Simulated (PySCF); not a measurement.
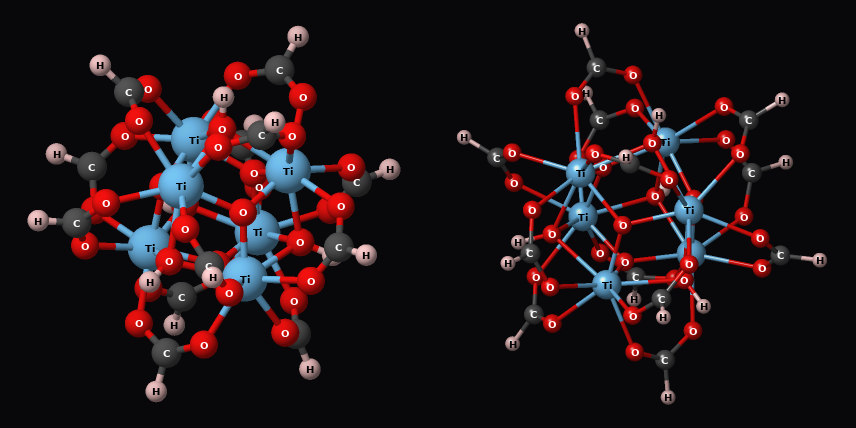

Two views of one molecule.

The species is neutral and a spin singlet. The computed structure is the end point of a GFN2-xTB optimisation. No frequency run is at hand to confirm it as a minimum.

Give the formula.

Answer. C₁₂H₁₆O₃₂Ti₆, 66 atoms: 12 carbon, 16 hydrogen, 32 oxygen and 6 titanium.

How many bonds of each kind are drawn?

Answer. 48 O–Ti, 24 C–O, 12 C–H, 4 O–H. Sticks follow a distance rule.

Cost: a run of the calculation behind this (66 atoms in its input) needed 6.9 min on 8 threads of Arm Neoverse N1, with a peak memory of 8 GiB. The host was shared with other jobs, which can slow a run.
